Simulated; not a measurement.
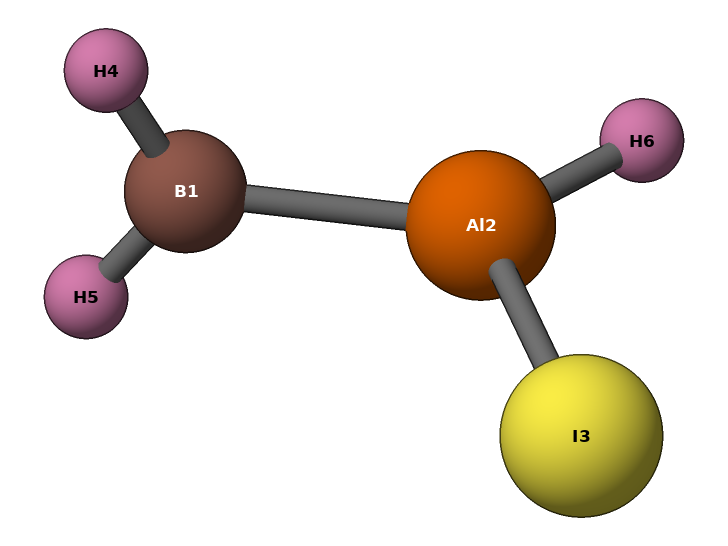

The questions are on Mulliken charges. The geometry was computed by an optimisation with PBE0-D4/def2-TZVP. No frequency run is at hand to confirm it as a minimum. Method: RKS PBE0-D4/def2-TZVP, core potentials on I.

**Which atom carries the highest charge (most positive or least negative)?**

Al2 (0.34 e).

**And the lowest?**

I3 (−0.24 e).

Give the Mulliken charges atom by atom.

```tsv
atom	value (e)
B1	−0.11
Al2	0.34
I3	−0.24
H4	0.04
H5	0.04
H6	−0.08
```

Mulliken values depend strongly on the basis set and can even reverse the polarity of a bond.

Timing: the PBE0-D4/def2-TZVP relaxation behind this (6 atoms in its input) needed 61 s of wall time on 2 threads of Arm Neoverse V2. The host was shared, and the program was a development build.
